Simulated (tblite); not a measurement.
# Geometry relaxation, with input and output: C₇H₁₅NSi

System: C₇H₁₅NSi.
Method: GFN2-xTB geometry optimisation, gas phase (tblite 0.8.0).

It belongs to a series of runs on one base structure; here: H on C replaced by NMe2.

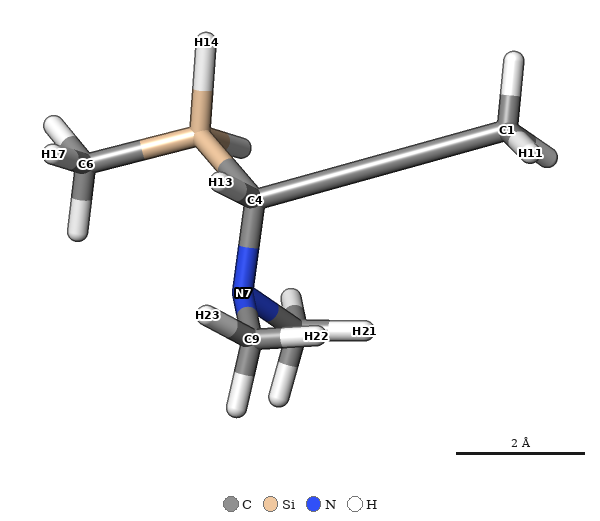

*The structure as given in the input (stick view, seen at a tilt; atoms are numbered from 1 in the order of the input).*

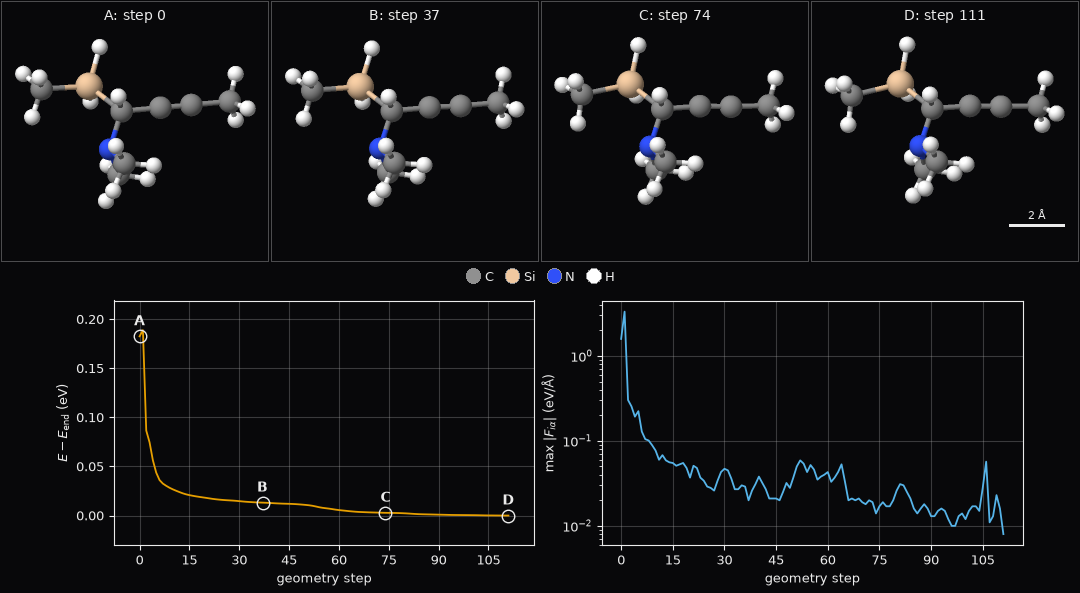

*Frames of the relaxation (ball-and-stick view, seen at a tilt) above the curves, on which the letters mark them (steps are counted from 0).*

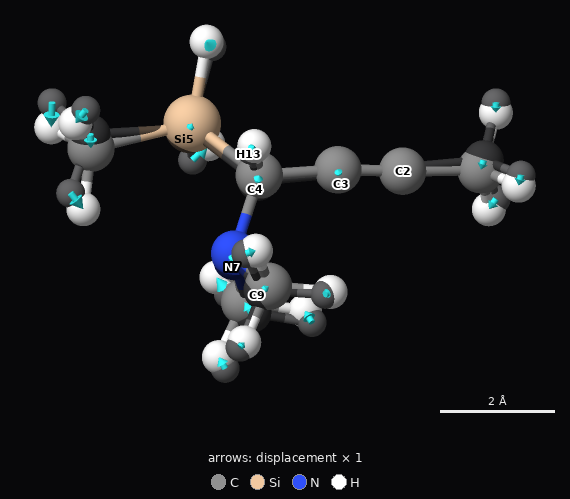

*Start (faint) and end (solid) with the displacements as teal arrows, at true length (ball-and-stick view, seen at a tilt). The two geometries are laid on each other by the best rigid fit.*

The energy falls by 0.183 eV in 111 geometry steps. Largest force component: 1.6 eV/Å at the start, 0.008 eV/Å at the end. The largest move after the best rigid fit is that of H18, 0.48 Å. By element the largest moves are H 0.48 Å, C 0.27 Å, N 0.15 Å, Si 0.10 Å. Among the contacts that change: C3–C4 1.490 → 1.451 Å, Si5–C6 1.856 → 1.895 Å, Si5–H14 1.497 → 1.470 Å, C1–C2 1.474 → 1.449 Å. Among the angles that change: C2–C3–C4 179.1° → 174.9°, Si5–C4–H13 102.9° → 106.6°, C4–Si5–C6 111.4° → 108.1°. (Atoms are counted from 1 in the order of the input.)

These pictures come from the run below.

**Input**
```
{"job": {"kind": "relax", "xc": "GFN2-xTB", "basis": "xTB"}, "charge": 0, "multiplicity": 1}
C      2.809900    -2.606300    -0.881400
C      1.898500    -1.523200    -0.470700
C      1.172800    -0.648200    -0.114300
C      0.256100     0.446900     0.311100
Si     0.157400     1.877600    -0.941700
C     -0.908500     3.259100    -0.308600
N     -1.097200    -0.020800     0.713500
C     -1.744700    -0.900900    -0.252400
C     -1.063800    -0.677200     2.031700
H      2.316800    -3.242300    -1.624300
H      3.078300    -3.232600    -0.030700
H      3.713900    -2.199800    -1.317000
H      0.711700     0.928000     1.200300
H      1.528900     2.412200    -1.214000
H     -0.389900     1.411700    -2.250700
H     -1.934700     2.924700    -0.131200
H     -0.517700     3.643200     0.648400
H     -0.932500     4.087400    -1.014600
H     -1.815800    -0.441500    -1.241100
H     -2.779400    -1.098800     0.058800
H     -1.251100    -1.867200    -0.353200
H     -0.475100    -1.591700     2.031900
H     -0.654300     0.010500     2.802200
H     -2.091400    -0.931200     2.355700
```

The first line tells a small driver script what to run in tblite; the rest is the geometry in Å.

Command:
```bash
OMP_NUM_THREADS=1 python <driver script> task.json out
```

**The program's output**
```
step      E/eV     max force
  0    -740.35296    2.081
  1    -740.34670    4.572
  2    -740.44895    0.416
  3    -740.46096    0.291
  4    -740.47923    0.235
  5    -740.49180    0.291
  6    -740.49936    0.185
  7    -740.50294    0.109
  8    -740.50520    0.102
  9    -740.50717    0.101
 10    -740.50881    0.083
 11    -740.51025    0.069
 12    -740.51160    0.083
 13    -740.51286    0.074
 14    -740.51390    0.067
 15    -740.51470    0.062
 16    -740.51536    0.064
 17    -740.51597    0.060
 18    -740.51650    0.056
 19    -740.51698    0.052
 20    -740.51748    0.051
 21    -740.51801    0.057
 22    -740.51852    0.051
 23    -740.51894    0.050
 24    -740.51929    0.038
 25    -740.51959    0.032
 26    -740.51984    0.032
 27    -740.52004    0.037
 28    -740.52024    0.039
 29    -740.52050    0.047
 30    -740.52082    0.053
 31    -740.52115    0.048
 32    -740.52144    0.037
 33    -740.52167    0.028
 34    -740.52188    0.030
 35    -740.52207    0.031
 36    -740.52221    0.031
 37    -740.52233    0.027
 38    -740.52247    0.030
 39    -740.52265    0.036
 40    -740.52285    0.039
 41    -740.52305    0.035
 42    -740.52321    0.034
 43    -740.52335    0.026
 44    -740.52345    0.022
 45    -740.52355    0.023
 46    -740.52368    0.028
 47    -740.52386    0.033
 48    -740.52410    0.035
 49    -740.52437    0.032
 50    -740.52467    0.049
 51    -740.52503    0.053
 52    -740.52553    0.065
 53    -740.52622    0.066
 54    -740.52698    0.048
 55    -740.52758    0.055
 56    -740.52802    0.048
 57    -740.52844    0.043
 58    -740.52894    0.046
 59    -740.52948    0.054
 60    -740.52992    0.059
 61    -740.53028    0.043
 62    -740.53063    0.043
 63    -740.53100    0.047
 64    -740.53131    0.058
 65    -740.53160    0.035
 66    -740.53182    0.026
 67    -740.53195    0.025
 68    -740.53210    0.027
 69    -740.53223    0.026
 70    -740.53233    0.024
 71    -740.53243    0.022
 72    -740.53253    0.024
 73    -740.53263    0.026
 74    -740.53271    0.017
 75    -740.53277    0.018
 76    -740.53282    0.020
 77    -740.53288    0.018
 78    -740.53296    0.023
 79    -740.53308    0.023
 80    -740.53324    0.030
 81    -740.53345    0.035
 82    -740.53368    0.034
 83    -740.53390    0.028
 84    -740.53407    0.024
 85    -740.53418    0.022
 86    -740.53426    0.016
 87    -740.53433    0.020
 88    -740.53441    0.027
 89    -740.53450    0.023
 90    -740.53458    0.019
 91    -740.53465    0.019
 92    -740.53473    0.019
 93    -740.53482    0.022
 94    -740.53489    0.016
 95    -740.53493    0.014
 96    -740.53496    0.014
 97    -740.53499    0.011
 98    -740.53502    0.014
 99    -740.53505    0.016
100    -740.53509    0.012
101    -740.53512    0.016
102    -740.53518    0.021
103    -740.53526    0.022
104    -740.53533    0.018
105    -740.53537    0.039
106    -740.53538    0.074
107    -740.53542    0.013
108    -740.53544    0.018
109    -740.53547    0.029
110    -740.53549    0.019
111    -740.53550    0.010
```

**Trajectory as extended XYZ (Å, eV, eV/Å), 4 of the 112 frames kept, from step=0 to step=111**
```
24
Properties=species:S:1:pos:R:3:forces:R:3 step=0 energy=-740.35296
C     2.8099   -2.6063   -0.8814   -0.7200   0.2440   0.1130
C     1.8985   -1.5232   -0.4707    1.0540  -1.2740  -0.4240
C     1.1728   -0.6482   -0.1143   -1.2110   1.5880   0.5850
C     0.2561    0.4469    0.3111    0.2320  -0.9790   0.1800
Si    0.1574    1.8776   -0.9417    0.5330  -0.4260  -1.2520
C    -0.9085    3.2591   -0.3086   -0.4530   0.6150   0.7720
N    -1.0972   -0.0208    0.7135    0.3440  -0.2580   0.3840
C    -1.7447   -0.9009   -0.2524   -0.2840   0.2960   0.0120
C    -1.0638   -0.6772    2.0317   -0.4130   0.6910   0.1300
H     2.3168   -3.2423   -1.6243    0.0330   0.1410   0.0730
H     3.0783   -3.2326   -0.0307   -0.0330   0.0950   0.0700
H     3.7139   -2.1998   -1.3170    0.1130   0.1600  -0.0540
H     0.7117    0.9280    1.2003   -0.1780  -0.3880  -0.0970
H     1.5289    2.4122   -1.2140   -0.3190  -0.2410   0.1420
H    -0.3899    1.4117   -2.2507    0.1650   0.0650   0.2990
H    -1.9347    2.9247   -0.1312    0.2180   0.1400  -0.0350
H    -0.5177    3.6432    0.6484   -0.2440  -0.0730  -0.4000
H    -0.9325    4.0874   -1.0146   -0.0420  -0.0880   0.1170
H    -1.8158   -0.4415   -1.2411    0.2720   0.1210   0.1720
H    -2.7794   -1.0988    0.0588    0.2200   0.1430   0.1740
H    -1.2511   -1.8672   -0.3532    0.2540  -0.1970  -0.0410
H    -0.4751   -1.5917    2.0319    0.2100  -0.2280  -0.0330
H    -0.6543    0.0105    2.8022   -0.1440  -0.2940  -0.5710
H    -2.0914   -0.9312    2.3557    0.3920   0.1480  -0.3160
24
Properties=species:S:1:pos:R:3:forces:R:3 step=37 energy=-740.52233
C     2.7431   -2.5857   -0.8728   -0.0100  -0.0010  -0.0020
C     1.8594   -1.5242   -0.4368    0.0050   0.0040   0.0060
C     1.1685   -0.6135   -0.0725   -0.0060   0.0010  -0.0010
C     0.2717    0.4484    0.3402    0.0020  -0.0030  -0.0010
Si    0.1663    1.8323   -0.9945   -0.0100   0.0000   0.0170
C    -0.9355    3.2051   -0.2970   -0.0160   0.0200   0.0100
N    -1.0638   -0.0090    0.7349    0.0090  -0.0150  -0.0030
C    -1.6943   -0.8469   -0.2617   -0.0110   0.0000  -0.0040
C    -1.0509   -0.6696    2.0243   -0.0060   0.0030   0.0040
H     2.2461   -3.2016   -1.6227    0.0060  -0.0100   0.0050
H     3.0265   -3.2140   -0.0274    0.0060  -0.0060  -0.0170
H     3.6432   -2.1548   -1.3120    0.0040  -0.0200   0.0040
H     0.7084    0.9155    1.2336    0.0040   0.0130  -0.0110
H     1.5337    2.3157   -1.2330    0.0110   0.0030   0.0150
H    -0.3586    1.3419   -2.2749    0.0100  -0.0130  -0.0080
H    -1.9410    2.8442   -0.1032   -0.0010  -0.0090  -0.0030
H    -0.5413    3.5915    0.6387   -0.0010   0.0070  -0.0040
H    -1.0051    4.0350   -0.9928   -0.0140   0.0090  -0.0040
H    -1.7151   -0.3286   -1.2177    0.0070   0.0040   0.0060
H    -2.7213   -1.0452    0.0467   -0.0040   0.0000   0.0080
H    -1.1782   -1.8099   -0.3979    0.0040   0.0110  -0.0050
H    -0.4506   -1.5924    2.0258    0.0140  -0.0030   0.0000
H    -0.6494    0.0091    2.7767    0.0090   0.0040  -0.0030
H    -2.0735   -0.9235    2.3039   -0.0130   0.0020  -0.0070
24
Properties=species:S:1:pos:R:3:forces:R:3 step=74 energy=-740.53271
C     2.6617   -2.6627   -0.8739   -0.0050   0.0030  -0.0030
C     1.8438   -1.5499   -0.4343    0.0110   0.0040   0.0090
C     1.2123   -0.5978   -0.0662    0.0020  -0.0070   0.0010
C     0.3425    0.4800    0.3663    0.0030  -0.0080   0.0020
Si    0.2408    1.8875   -0.9435   -0.0140   0.0010   0.0100
C    -1.0633    3.1255   -0.3439   -0.0110   0.0030  -0.0010
N    -0.9980    0.0333    0.7564   -0.0060   0.0050  -0.0040
C    -1.6530   -0.7450   -0.2720   -0.0050  -0.0020  -0.0020
C    -0.9903   -0.6716    2.0218    0.0040   0.0030  -0.0090
H     2.1210   -3.2572   -1.6110   -0.0040   0.0060  -0.0010
H     2.9206   -3.3018   -0.0287    0.0000   0.0100  -0.0030
H     3.5800   -2.2908   -1.3289   -0.0030  -0.0030   0.0040
H     0.7895    0.9238    1.2660    0.0010   0.0070  -0.0040
H     1.5717    2.5058   -1.0268    0.0030   0.0020   0.0000
H    -0.0914    1.3653   -2.2757    0.0060  -0.0030  -0.0040
H    -1.9884    2.6206   -0.0812    0.0070   0.0030  -0.0020
H    -0.7209    3.6612    0.5373   -0.0060  -0.0090  -0.0070
H    -1.2877    3.8624   -1.1090    0.0130  -0.0070   0.0010
H    -1.7278   -0.1544   -1.1834    0.0040   0.0040   0.0060
H    -2.6597   -0.9940    0.0645   -0.0090   0.0090  -0.0050
H    -1.1209   -1.6795   -0.5057   -0.0020  -0.0030   0.0070
H    -0.3901   -1.5938    1.9952   -0.0020  -0.0080   0.0010
H    -0.5888   -0.0164    2.7954    0.0030  -0.0100  -0.0010
H    -2.0154   -0.9308    2.2885    0.0110   0.0010   0.0070
24
Properties=species:S:1:pos:R:3:forces:R:3 step=111 energy=-740.53550
C     2.6474   -2.6673   -0.8764   -0.0020   0.0000  -0.0010
C     1.8463   -1.5469   -0.4259    0.0020   0.0030   0.0010
C     1.2220   -0.5921   -0.0530    0.0040   0.0000   0.0000
C     0.3603    0.4888    0.3882   -0.0030  -0.0020  -0.0010
Si    0.2586    1.8948   -0.9232    0.0020  -0.0020  -0.0010
C    -1.1050    3.0986   -0.3915    0.0020   0.0010  -0.0020
N    -0.9781    0.0453    0.7867   -0.0040   0.0030   0.0030
C    -1.6624   -0.6925   -0.2523   -0.0010   0.0010   0.0020
C    -0.9564   -0.7058    2.0249    0.0010  -0.0010   0.0010
H     2.0937   -3.2498   -1.6134   -0.0020   0.0000  -0.0010
H     2.9026   -3.3140   -0.0361    0.0000   0.0040  -0.0010
H     3.5682   -2.3064   -1.3350   -0.0030   0.0040   0.0030
H     0.8141    0.9298    1.2860    0.0000   0.0000  -0.0040
H     1.5715    2.5551   -0.9599    0.0030   0.0010   0.0030
H    -0.0011    1.3559   -2.2656    0.0030  -0.0010  -0.0040
H    -2.0310    2.5749   -0.1748    0.0000  -0.0030  -0.0040
H    -0.8216    3.6446    0.5035    0.0030  -0.0050   0.0080
H    -1.3037    3.8280   -1.1704    0.0000   0.0030  -0.0050
H    -1.6985   -0.0951   -1.1611   -0.0060   0.0030   0.0010
H    -2.6839   -0.8904    0.0746   -0.0010  -0.0070   0.0010
H    -1.1758   -1.6518   -0.4857   -0.0020  -0.0010  -0.0010
H    -0.3929   -1.6481    1.9425   -0.0020  -0.0010   0.0050
H    -0.5048   -0.0982    2.8090    0.0010   0.0020  -0.0020
H    -1.9813   -0.9376    2.3164    0.0020  -0.0030  -0.0010
```

**Results in brief**

```csv
quantity,value
outcome,converged
total energy,−740.5355 eV
hardware,"1 CPU thread, shared host"
wall time,1.8 s
peak memory,0.18 GiB
```

Hardware used: one thread of Arm Neoverse N1. The machine was shared with other jobs.
